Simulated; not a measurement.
# Sn: a trial structure relaxed

Where does Sn go from the start given, F type (C2/c, No. 15)?

Method: DFT PBE, scalar-relativistic, plane waves, PAW.

3 further runs of the same task are left out: 3 set aside as unsound or not needed.

### Step 1. Starting point

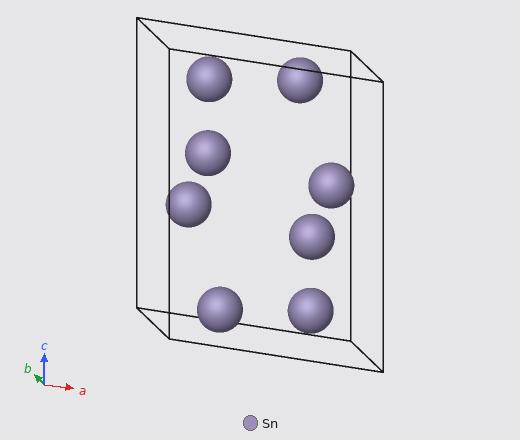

The starting structure, seen slightly off an axis (tin purple). The cell drawn here is the conventional one.

Structure file:

```
CELL_PARAMETERS angstrom
3.76519 -2.24542 0.00000
3.76519 2.24542 0.00000
-2.10128 0.00000 9.74347
ATOMIC_POSITIONS crystal
Sn 0.96800 0.60200 0.09970
Sn 0.39800 0.03200 0.40030
Sn 0.03200 0.39800 0.90030
Sn 0.60200 0.96800 0.59970
```

### Step 2. A first look at the start

Input file input.yaml:

```yaml
crystal:
  lattice:
    - [3.7651869759, -2.2454205965, 0.0]
    - [3.7651869759, 2.2454205965, 0.0]
    - [-2.1012755475, 0.0, 9.7434687067]
  atoms:
    - { symbol: Sn, position: [0.968, 0.602, 0.0997] }
    - { symbol: Sn, position: [0.398, 0.032, 0.4003] }
    - { symbol: Sn, position: [0.032, 0.398, 0.9003] }
    - { symbol: Sn, position: [0.602, 0.968, 0.5997] }
basis:
  ecutwfc: 420
kpoints:
  mp_grid: { grid: [6, 6, 2] }
hamiltonian:
  xc: pbe
scf:
  occupations: { method: gaussian, width: 0.1 }
  lower_state_search: "off"
output:
  forces: true
  stress: true
  eigenvalues: true
```

What it wrote (excerpt; [...] marks lines left out):

```text
Warning: RAYON_NUM_THREADS=1 ignored (pool sized by the plan → 1); use --threads N
[...]
Pseudopotentials: kind: paw
Pseudopotential: Sn, paw, valence charge 14, recommended cutoff 420 eV (normal), Sn.paw
Functional definition: PBE
[...]
Crystal: 4 atoms, lattice volume = 164.751 Å³
Basis set: ecut = 420 eV, 3223 PW (Γ), exchange–correlation on 60×60×144 points (8 copies of the dense FFT grid, shifted against one another)
Bands: 34, of which v1, the nominal top of the filled ones, is band 28 counted from 1 (27 counted from 0)
Symmetry: 4 space group operations
Space group: C2/c (ITA 15), of the structure as read, at distance tolerance 5.5e-5 Å
k-points: 26 of 72
[...]
SCF converged after 7 iterations
Free energy (F): -24084.059257 eV
[...]
E sigma→0 (E₀):  -24084.049371 eV
Entropy (-TS):   -0.019773 eV (-4.943 meV/atom)
Fermi energy:    5.308923 eV
[...]
--- Forces (eV/Å), atoms counted from 1 ---
  atom   1  Sn     1.04609985     5.67916508    18.50981128
  atom   2  Sn    -1.04609985     5.67916508   -18.50981128
  atom   3  Sn    -1.04609985    -5.67916508   -18.50981128
  atom   4  Sn     1.04609985    -5.67916508    18.50981128
[...]
--- Stress (GPa, compression-positive) ---
       -3.008566      -0.000000       4.159565
       -0.000000       2.977986       0.000000
        4.159554       0.000000      62.732935
  P = ⅓ Tr σ = 20.9008 GPa (209.008 kbar)
--- Band table (eV; the first three rows and the last of 26) ---
[...]
```

It took 7.1 s on 1 thread of an x86-64 CPU, shared host; peak memory 0.48 GiB.

Read-out: pressure 20.9 GPa, largest force 19.39 eV/Å, gap on this mesh none (metal). Stress or forces are large, so a loose relaxation on a coarse mesh comes first.

### Step 3. A loose first relaxation

Edit input.yaml of step 2 so:

```diff
@@ -13,3 +13,3 @@
 kpoints:
-  mp_grid: { grid: [6, 6, 2] }
+  mp_grid: { grid: [4, 4, 2] }
 hamiltonian:
@@ -23 +23,6 @@
   eigenvalues: true
+relax:
+  adjacent_minimum: "off"
+  f_tol: 0.04
+  max_steps: 70
+  cell: { stress_tol: 0.4 }
```

What it wrote:

```text
Warning: RAYON_NUM_THREADS=1 ignored (pool sized by the plan → 1); use --threads N
Engine: dft, x86_64-unknown-linux-gnu
[... 3 set-up lines as earlier in the session ...]
  parameter kappa = 0.804
  parameter beta = 0.06672455060314922
  exchange = pbe_x(kappa = kappa, mu = beta*pi^2/3)
  correlation = pbe_c(beta = beta)
Crystal: 4 atoms, lattice volume = 164.751 Å³
Basis set: ecut = 420 eV, 3223 PW (Γ), exchange–correlation on 60×60×144 points (8 copies of the dense FFT grid, shifted against one another)
Bands: 34, of which v1, the nominal top of the filled ones, is band 28 counted from 1 (27 counted from 0)
[... 2 set-up lines as earlier in the session ...]
k-points: 14 of 32
Non-local potential: Sn, projectors of the file, l = 0: 2, l = 1: 2, l = 2: 2, l = 3: 2
PAW form: soft (Blöchl's): semilocal exchange-correlation on the pseudo side does not see the compensation charge
PAW one-centre angular grid: Sn, 590 points (default); XC on 64 Gauss nodes
Initial density: superposition of atomic densities (neutral atoms: chi_scale 0, normalization atom), corrected by the library's trained network
Initial wavefunctions: pseudopotential atomic-orbital guess
Functional: x = pbe(κ = 0.804, μ = 0.2195149727645171), c = pbe(β = 0.06672455060314922)
SCF iter   1: F=—  HF=-24084.135055 eV  |F-HF|=—  |Δ(HF+E_count)|=         —  Δρ=2.13e-3  dr2=8.36e-3  ethr=1.77e-3  ⟨swp⟩=7.9  Hψ=2454  notcnv=0
preconditioner: auto → LDOS  [metal: Δε(μ)=0.113 eV  Ē_g=6.259 eV  σ=0.100 eV  W_gap=0.49  n_scr=34 (ndim 8)  ℏωp=11.6 eV  f_vac=0.019  D(μ)=3.75/eV (n_scr^D=30)  β→1.0]
SCF iter   2: F=—  HF=-24084.139112 eV  |F-HF|=—  |Δ(HF+E_count)|=   4.06e-3  Δρ=1.08e-3  dr2=1.75e-3  ethr=1.49e-5  ⟨swp⟩=2.0  Hψ=978  notcnv=0  defer=2
SCF iter   3: F=—  HF=-24084.138763 eV  |F-HF|=—  |Δ(HF+E_count)|=   3.49e-4  Δρ=4.61e-4  dr2=4.51e-4  ethr=3.12e-6  ⟨swp⟩=2.0  Hψ=852  notcnv=0  defer=2
SCF iter   4: F=—  HF=-24084.138692 eV  |F-HF|=—  |Δ(HF+E_count)|=   7.06e-5  Δρ=1.61e-4  dr2=5.36e-5  ethr=8.05e-7  ⟨swp⟩=2.0  Hψ=850  notcnv=0  defer=2
SCF iter   5: F=—  HF=-24084.138713 eV  |F-HF|=—  |Δ(HF+E_count)|=   2.09e-5  Δρ=4.87e-5  dr2=4.80e-6  ethr=9.57e-8  ⟨swp⟩=2.0  Hψ=851  notcnv=0  defer=2
SCF iter   6: F=—  HF=-24084.138713 eV  |F-HF|=—  |Δ(HF+E_count)|=   3.63e-7  Δρ=1.08e-5  dr2=2.50e-7  ethr=8.56e-9  ⟨swp⟩=2.0  Hψ=854  notcnv=0  defer=2
SCF iter   7: F=-24084.138713 eV  HF=-24084.138713 eV  |F-HF|=6.46e-9  |Δ(HF+E_count)|=   1.69e-7  Δρ=4.53e-6  dr2=4.03e-8  ethr=1.79e-10  ⟨swp⟩=9.6  Hψ=2287  notcnv=0
SCF 1 converged in 7 iterations: F = -24084.138713 eV  dr2 = 4.03e-8
relax step   1: F+E_penalty+E_count = -24084.13871283 eV  Δ(F+E_penalty+E_count) = +0.000e0 eV  max|allowed force component| = 1.856e1 eV/Å  Δτ_max = 0.0000 Å  P = +20.859 GPa  Ω = 164.751 Å³  (7 SCF iters, dr2 threshold 1.00e-7 eV, accepted)
Crystal: 4 atoms, lattice volume = 167.724 Å³
Basis set: ecut = 420 eV, 3303 PW (Γ), exchange–correlation on 60×60×144 points (8 copies of the dense FFT grid, shifted against one another)
Initial density: handed on by an earlier stage of this run
Initial wavefunctions: those handed on with the density
iter 1 solved again at ethr=5.29e-4 eV; its pass at ethr=3.10e-3 eV (dr2=2.96e-1 eV) is discarded
SCF iter   1: F=—  HF=-24092.893167 eV  |F-HF|=—  |Δ(HF+E_count)|=         —  Δρ=1.07e-2  dr2=2.94e-1  ethr=5.29e-4  ⟨swp⟩=1.0  Hψ=2704  notcnv=0
preconditioner: auto → Kerker (q_TF=auto, 2.272 Å⁻¹)  [metal: Δε(μ)=0.047 eV  Ē_g=5.821 eV  σ=0.100 eV  W_gap=0.26  n_scr=34 (ndim 8)  ℏωp=11.5 eV  f_vac=0.006  D(μ)=4.65/eV (n_scr^D=34)]
SCF iter   2: F=—  HF=-24092.827153 eV  |F-HF|=—  |Δ(HF+E_count)|=   6.60e-2  Δρ=5.16e-3  dr2=8.84e-2  ethr=5.24e-4  ⟨swp⟩=3.1  Hψ=952  notcnv=0
SCF iter   3: F=—  HF=-24092.811648 eV  |F-HF|=—  |Δ(HF+E_count)|=   1.55e-2  Δρ=1.52e-3  dr2=1.27e-2  ethr=1.58e-4  ⟨swp⟩=3.0  Hψ=952  notcnv=0
SCF iter   4: F=—  HF=-24092.809746 eV  |F-HF|=—  |Δ(HF+E_count)|=   1.90e-3  Δρ=4.65e-4  dr2=8.81e-4  ethr=2.27e-5  ⟨swp⟩=2.0  Hψ=573  notcnv=0
SCF iter   5: F=—  HF=-24092.809835 eV  |F-HF|=—  |Δ(HF+E_count)|=   8.91e-5  Δρ=1.45e-4  dr2=7.27e-5  ethr=1.57e-6  ⟨swp⟩=2.0  Hψ=611  notcnv=0
SCF iter   6: F=—  HF=-24092.809874 eV  |F-HF|=—  |Δ(HF+E_count)|=   3.90e-5  Δρ=4.75e-5  dr2=7.91e-6  ethr=1.30e-7  ⟨swp⟩=2.0  Hψ=567  notcnv=0
SCF iter   7: F=—  HF=-24092.809878 eV  |F-HF|=—  |Δ(HF+E_count)|=   4.09e-6  Δρ=2.21e-5  dr2=1.11e-6  ethr=1.41e-8  ⟨swp⟩=2.1  Hψ=835  notcnv=0
SCF iter   8: F=-24092.809879 eV  HF=-24092.809879 eV  |F-HF|=1.72e-9  |Δ(HF+E_count)|=   3.71e-7  Δρ=7.46e-6  dr2=1.59e-7  ethr=7.14e-10  ⟨swp⟩=7.9  Hψ=2091  notcnv=0
SCF 2 converged in 8 iterations: F = -24092.809879 eV  dr2 = 1.59e-7
relax step   2: F+E_penalty+E_count = -24092.80987885 eV  Δ(F+E_penalty+E_count) = -8.671e0 eV  max|allowed force component| = 4.144e0 eV/Å  Δτ_max = 0.1950 Å  P = +1.233 GPa  Ω = 167.724 Å³  energy of the carried Pulay correction = -1.151e-3 eV  (8 SCF iters, dr2 threshold 4.00e-7 eV, accepted)
Crystal: 4 atoms, lattice volume = 149.946 Å³
Basis set: ecut = 420 eV, 2885 PW (Γ), exchange–correlation on 60×60×144 points (8 copies of the dense FFT grid, shifted against one another)
iter 1 solved again at ethr=2.84e-5 eV; its pass at ethr=3.10e-3 eV (dr2=1.59e-2 eV) is discarded
SCF iter   1: F=—  HF=-24094.220219 eV  |F-HF|=—  |Δ(HF+E_count)|=         —  Δρ=3.40e-3  dr2=1.62e-2  ethr=2.84e-5  ⟨swp⟩=2.9  Hψ=3072  notcnv=0
preconditioner: auto → Kerker (q_TF=auto, 2.315 Å⁻¹)  [metal: Δε(μ)=0.056 eV  Ē_g=18.580 eV  σ=0.100 eV  W_gap=0.31  n_scr=34 (ndim 8)  ℏωp=22.7 eV  f_vac=0.000  D(μ)=3.91/eV (n_scr^D=30)]
SCF iter   2: F=—  HF=-24094.218805 eV  |F-HF|=—  |Δ(HF+E_count)|=   1.41e-3  Δρ=2.10e-3  dr2=7.69e-3  ethr=2.84e-5  ⟨swp⟩=1.0  Hψ=476  notcnv=0
SCF iter   3: F=—  HF=-24094.217945 eV  |F-HF|=—  |Δ(HF+E_count)|=   8.59e-4  Δρ=3.85e-4  dr2=7.71e-4  ethr=1.37e-5  ⟨swp⟩=1.9  Hψ=534  notcnv=0
SCF iter   4: F=—  HF=-24094.217862 eV  |F-HF|=—  |Δ(HF+E_count)|=   8.39e-5  Δρ=1.77e-4  dr2=1.01e-4  ethr=1.38e-6  ⟨swp⟩=2.9  Hψ=840  notcnv=0
SCF iter   5: F=—  HF=-24094.217857 eV  |F-HF|=—  |Δ(HF+E_count)|=   4.23e-6  Δρ=5.02e-5  dr2=9.02e-6  ethr=1.80e-7  ⟨swp⟩=2.2  Hψ=634  notcnv=0
SCF iter   6: F=—  HF=-24094.217859 eV  |F-HF|=—  |Δ(HF+E_count)|=   1.81e-6  Δρ=1.42e-5  dr2=4.74e-7  ethr=1.61e-8  ⟨swp⟩=2.0  Hψ=585  notcnv=0
SCF iter   7: F=-24094.217859 eV  HF=-24094.217859 eV  |F-HF|=3.08e-9  |Δ(HF+E_count)|=   1.94e-7  Δρ=4.39e-6  dr2=3.64e-8  ethr=7.14e-10  ⟨swp⟩=7.0  Hψ=1981  notcnv=0
SCF 3 converged in 7 iterations: F = -24094.217859 eV  dr2 = 3.64e-8
relax step   3: F+E_penalty+E_count = -24094.21785929 eV  Δ(F+E_penalty+E_count) = -1.408e0 eV  max|allowed force component| = 2.844e0 eV/Å  Δτ_max = 0.0917 Å  P = -0.050 GPa  Ω = 149.946 Å³  energy of the carried Pulay correction = +6.058e-3 eV  (7 SCF iters, dr2 threshold 4.00e-7 eV, accepted)
[... from here on, the SCF cycles and remarks between the steps are left out ...]
relax step   4: F+E_penalty+E_count = -24095.44909910 eV  Δ(F+E_penalty+E_count) = -1.231e0 eV  max|allowed force component| = 1.193e0 eV/Å  Δτ_max = 0.1567 Å  P = +0.577 GPa  Ω = 133.270 Å³  energy of the carried Pulay correction = +1.361e-2 eV  (6 SCF iters, dr2 threshold 4.00e-7 eV, accepted)
relax step   5: F+E_penalty+E_count = -24095.82297436 eV  Δ(F+E_penalty+E_count) = -3.739e-1 eV  max|allowed force component| = 4.365e-1 eV/Å  Δτ_max = 0.1577 Å  P = +1.816 GPa  Ω = 122.773 Å³  energy of the carried Pulay correction = +1.881e-2 eV  (6 SCF iters, dr2 threshold 4.00e-7 eV, accepted)
relax step   6: F+E_penalty+E_count = -24096.16489636 eV  Δ(F+E_penalty+E_count) = -3.419e-1 eV  max|allowed force component| = 2.705e-1 eV/Å  Δτ_max = 0.1031 Å  P = +1.831 GPa  Ω = 116.793 Å³  energy of the carried Pulay correction = +2.195e-2 eV  (6 SCF iters, dr2 threshold 4.00e-7 eV, accepted)
relax step   7: F+E_penalty+E_count = -24096.33362478 eV  Δ(F+E_penalty+E_count) = -1.687e-1 eV  max|allowed force component| = 2.077e-1 eV/Å  Δτ_max = 0.0602 Å  P = +1.848 GPa  Ω = 111.692 Å³  energy of the carried Pulay correction = +2.473e-2 eV  (6 SCF iters, dr2 threshold 4.00e-7 eV, accepted)
relax step   8: F+E_penalty+E_count = -24096.37307663 eV  Δ(F+E_penalty+E_count) = -3.945e-2 eV  max|allowed force component| = 2.634e-1 eV/Å  Δτ_max = 0.1502 Å  P = -2.364 GPa  Ω = 121.894 Å³  energy of the carried Pulay correction = +1.926e-2 eV  (6 SCF iters, dr2 threshold 4.00e-7 eV, accepted)
relax step   9: F+E_penalty+E_count = -24096.51777980 eV  Δ(F+E_penalty+E_count) = -1.447e-1 eV  max|allowed force component| = 1.449e-1 eV/Å  Δτ_max = 0.2000 Å  P = -1.447 GPa  Ω = 116.706 Å³  energy of the carried Pulay correction = +2.199e-2 eV  (6 SCF iters, dr2 threshold 4.00e-7 eV, accepted)
relax step  10: F+E_penalty+E_count = -24096.62970022 eV  Δ(F+E_penalty+E_count) = -1.119e-1 eV  max|allowed force component| = 4.480e-2 eV/Å  Δτ_max = 0.1953 Å  P = -0.289 GPa  Ω = 112.842 Å³  energy of the carried Pulay correction = +2.409e-2 eV  (6 SCF iters, dr2 threshold 4.00e-7 eV, accepted)
relax step  11: F+E_penalty+E_count = -24096.58955862 eV  Δ(F+E_penalty+E_count) = +4.014e-2 eV  max|allowed force component| = 2.408e-2 eV/Å  Δτ_max = 0.0433 Å  P = -0.039 GPa  Ω = 113.685 Å³  energy of the carried Pulay correction = +2.363e-2 eV  (5 SCF iters, dr2 threshold 4.00e-7 eV, rejected (line search))
relax step  12: F+E_penalty+E_count = -24096.65199214 eV  Δ(F+E_penalty+E_count) = -2.229e-2 eV  max|allowed force component| = 1.122e-2 eV/Å  Δτ_max = 0.0318 Å  P = -0.011 GPa  Ω = 112.790 Å³  energy of the carried Pulay correction = +2.412e-2 eV  (6 SCF iters, accepted)
Basis set: ecut = 420 eV, 2173 PW (Γ), exchange–correlation on 50×50×144 points (8 copies of the dense FFT grid, shifted against one another)
Initial wavefunctions: pseudopotential atomic-orbital guess (no wavefunctions were taken with the density)
iter 1 solved again at ethr=1.81e-7 eV; its pass at ethr=3.10e-3 eV (dr2=1.01e-4 eV) is discarded
SCF iter   1: F=—  HF=-24096.649330 eV  |F-HF|=—  |Δ(HF+E_count)|=         —  Δρ=1.49e-4  dr2=3.34e-6  ethr=1.81e-7  ⟨swp⟩=3.1  Hψ=3110  notcnv=0
preconditioner: auto → Kerker (q_TF=auto, 2.428 Å⁻¹)  [metal: Δε(μ)=0.060 eV  Ē_g=19.176 eV  σ=0.100 eV  W_gap=0.33  n_scr=30 (ndim 8)  ℏωp=26.2 eV  f_vac=0.000  D(μ)=2.00/eV (n_scr^D=4)]
SCF iter   2: F=—  HF=-24096.649337 eV  |F-HF|=—  |Δ(HF+E_count)|=   6.82e-6  Δρ=7.61e-5  dr2=8.53e-7  ethr=5.97e-9  ⟨swp⟩=2.0  Hψ=866  notcnv=0
SCF iter   3: F=—  HF=-24096.649341 eV  |F-HF|=—  |Δ(HF+E_count)|=   3.82e-6  Δρ=1.51e-5  dr2=6.72e-8  ethr=1.52e-9  ⟨swp⟩=2.0  Hψ=861  notcnv=0
SCF iter   4: F=-24096.649341 eV  HF=-24096.649341 eV  |F-HF|=8.73e-11  |Δ(HF+E_count)|=   1.38e-7  Δρ=1.02e-6  dr2=6.49e-10  ethr=4.57e-12  ⟨swp⟩=4.6  Hψ=2082  notcnv=0
SCF 13 converged in 4 iterations: F = -24096.649341 eV  dr2 = 6.49e-10
relax step  13: F+E_penalty+E_count = -24096.64934127 eV  Δ(F+E_penalty+E_count) = +2.651e-3 eV  max|allowed force component| = 1.121e-2 eV/Å  Δτ_max = 0.0000 Å  P = -0.089 GPa  Ω = 112.790 Å³  stress off target by 3.99e-1 GPa  SCF on the basis re-selected at this cell (its energy is not comparable with the rows above)  (4 SCF iters)
basis re-selected at this cell: Δ(F+E_penalty+E_count) = +2.651e-3 eV, ΔP = -0.079 GPa vs the last step (what re-selecting the basis moved, of the pressure what is left beyond the Pulay correction that the steps carried, after the strain that the cell walked since its last selection, with what the two solves' SCF thresholds leave and, on support functions, any second-order correction that the steps lacked; it is no measure of the basis error at this ecutwfc). The dense FFT grid was sized anew with the basis: this SCF ran on 25×25×72 points, the steps before it on 30×30×72, so part of this shift can come from that change (see relax.cell in the input reference). This SCF's stress stands 3.99e-1 GPa from its target on what of the cell is left free (relax.cell.stress_tol is 4.00e-1 GPa) and its largest allowed force component is 1.12e-2 eV/Å (relax.f_tol is 4.00e-2 eV/Å): within both
SCF converged after 4 iterations
Free energy (F): -24096.649341 eV
Harris-Foulkes:  -24096.649341 eV  (|F-HF|=8.73e-11)
Internal energy: -24096.639326 eV  (E = F + TS)
E sigma→0 (E₀):  -24096.644334 eV
Entropy (-TS):   -0.010015 eV (-2.504 meV/atom)
Fermi energy:    10.180908 eV
--- Per-component energies (eV) ---
  E_band       = -354.197123
  E_kinetic    = 742.543693
  E_local      = -3443.484690  (includes V_loc(G=0)·N_el)
  E_nonlocal   = -130.781269
  E_hartree    = 2136.741628
  E_xc         = -1530.893258
  E_vxc        = -384.372332  (∫ρ·V_xc dr)
  E_paw        = -16539.410831  (= ΣΔE_a)
  E_vpaw       = -1411.587818  (= ΣTr[D̂ρ^β])
  E_aug_tail   = -0.000002  (compensation charges beyond the density's cutoff)
  E_ewald      = -5331.354599
  E_smearing   = -0.010015  (= −TS)
  E_closure    = -0.000000  (closes the sum)
  Σ components = -24096.649341   (vs F -24096.649341, Δ=0.00e0)
--- Forces (eV/Å), atoms counted from 1 ---
  atom   1  Sn    -0.01071443     0.01121365     0.00734056
  atom   2  Sn     0.01071443     0.01121365    -0.00734056
  atom   3  Sn     0.01071443    -0.01121365    -0.00734056
  atom   4  Sn    -0.01071443    -0.01121365     0.00734056
  max |Σ_I F_I| component: 1.73e-18 eV/Å
--- Stress (GPa, compression-positive) ---
       -0.377447       0.000000       0.120603
        0.000000      -0.168557       0.000000
        0.120603       0.000000       0.278272
  P = ⅓ Tr σ = -0.0892 GPa (-0.892 kbar)
--- Band table (eV; the first three rows and the last of 14) ---
  k-point 0: bands = ["-11.2785", "-11.2596", "-11.2559", "-11.2558", "-11.2344", "-11.2340", "-11.2304", "-11.2084", "-11.2035", "-11.1960", "-11.1874", "-11.1803", "-11.1780", "-11.1461", "-11.1340", "-11.1262", "-11.0863", "-11.0798", "-11.0640", "-11.0517", "-0.5845", "0.9166", "1.1212", "5.3676", "6.4498", "13.5714", "13.7580", "13.8918", "14.3054", "14.3256", "14.6805", "15.7713", "15.8013", "16.0423"]
  k-point 1: bands = ["-11.2660", "-11.2660", "-11.2641", "-11.2641", "-11.2381", "-11.2381", "-11.2104", "-11.2104", "-11.2016", "-11.2016", "-11.1722", "-11.1722", "-11.1567", "-11.1567", "-11.1522", "-11.1522", "-11.0731", "-11.0731", "-11.0607", "-11.0607", "-0.1873", "-0.1873", "3.0298", "3.0298", "9.5343", "9.5343", "14.1898", "14.1898", "14.3014", "14.3014", "15.9174", "15.9174", "16.2908", "16.2908"]
  k-point 2: bands = ["-11.2742", "-11.2721", "-11.2658", "-11.2604", "-11.2464", "-11.2393", "-11.2098", "-11.2064", "-11.1794", "-11.1733", "-11.1691", "-11.1631", "-11.1439", "-11.1380", "-11.1223", "-11.1072", "-11.0938", "-11.0814", "-11.0724", "-11.0561", "0.3963", "1.7749", "2.2076", "5.8108", "7.5863", "9.3837", "9.8690", "10.5558", "12.2137", "13.1493", "13.3813", "14.0043", "14.4210", "14.8956"]
  k-point 13: bands = ["-11.2936", "-11.2936", "-11.2630", "-11.2630", "-11.2550", "-11.2550", "-11.1935", "-11.1935", "-11.1730", "-11.1730", "-11.1438", "-11.1438", "-11.1237", "-11.1237", "-11.1095", "-11.1095", "-11.0666", "-11.0666", "-11.0612", "-11.0612", "2.7875", "2.7875", "4.5222", "4.5222", "6.4484", "6.4484", "8.8308", "8.8308", "11.5762", "11.5762", "11.5940", "11.5940", "14.8073", "14.8073"]
--- Relaxed structure (12 steps of the walk, 11 accepted, 1 SCFs on fresh bases) ---
  F+E_penalty+E_count = -24096.64934127 eV   max|allowed force component| = 1.121e-2 eV/Å   (the final SCF, on the basis selected at the relaxed cell)
  cell:  # Å, volume = 112.7896 Å³
    - [3.1488669756863237, -1.7984283290877379, 0.06912215882992857]
    - [3.1488669756863237, 1.7984283290877383, 0.06912215882992838]
    - [-1.578446867282173, -5.351674125595775e-16, 9.923799272174165]
  atoms:
    - { symbol: Sn, position: [0.8236653644860067, 0.8198797532418066, 0.12716955853743753] }
    - { symbol: Sn, position: [0.18012024675819355, 0.1763346355139938, 0.3728304414625625] }
    - { symbol: Sn, position: [0.1763346355139938, 0.1801202467581935, 0.8728304414625624] }
    - { symbol: Sn, position: [0.8198797532418068, 0.8236653644860062, 0.6271695585374377] }
```

It took 58 s on 1 thread of an x86-64 CPU, shared host; peak memory 0.46 GiB.

Step by step:

```csv
step,E - E(step 1) (eV/cell),largest force component (eV/Å),pressure (GPa),volume (Å³)
1,0.0000,18.5571,20.86,164.75
2,-8.6712,4.1438,1.23,167.72
3,-10.0791,2.8441,-0.05,149.95
4,-11.3104,1.1931,0.58,133.27
5,-11.6843,0.4365,1.82,122.77
6,-12.0262,0.2705,1.83,116.79
7,-12.1949,0.2077,1.85,111.69
8,-12.2344,0.2634,-2.36,121.89
9,-12.3791,0.1449,-1.45,116.71
10,-12.4910,0.0448,-0.29,112.84
11,-12.4508,0.0241,-0.04,113.68
12,-12.5133,0.0112,-0.01,112.79
13,-12.5106,0.0112,-0.09,112.79
```

Step 1 is the start. Step 13 repeats the geometry before it on a plane-wave basis chosen anew for that cell, so its energy need not be comparable with the rows above. The walk judges its steps with a correction for the finite basis (Pulay term) that this column leaves out, so accepted steps can climb here and lower ones be refused.

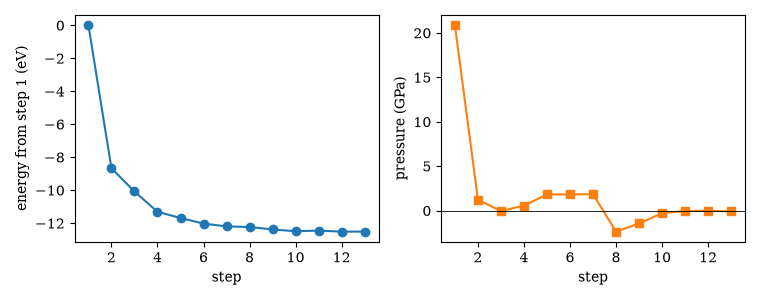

Energy and pressure along the relaxation.

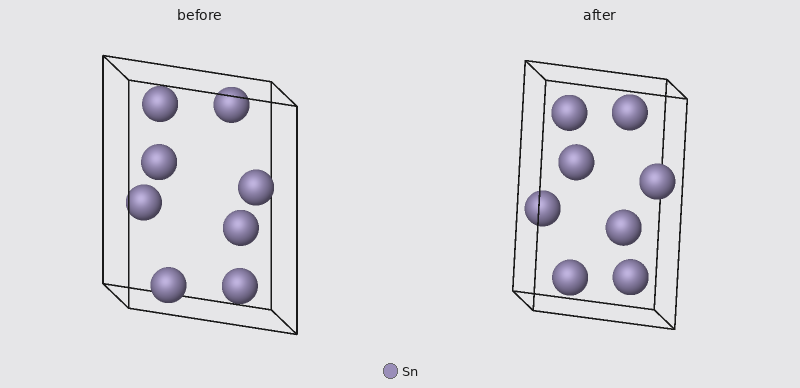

The structure before (left) and after (right) the relaxation, drawn at the same scale.

Lengths and angles in the start's conventional setting:

|  | before | after | change |
| --- | --- | --- | --- |
| a (Å) | 7.530 | 6.299 | -16.3 % |
| b (Å) | 4.491 | 3.597 | -19.9 % |
| c (Å) | 9.967 | 10.049 | +0.8 % |
| β (°) | 102.17 | 97.78 | -4.3 % |
| volume (Å³/atom) | 41.19 | 28.20 | -31.5 % |
| shortest distance (Å) | 2.037 | 3.104 | +52.4 % |
| space group (0.01 Å) | C2/c | C2/c | same |

Forces and stress were held to the start's 4 operations: a distortion of lower symmetry was not tested.

(Part 1 of 3 ends here.)
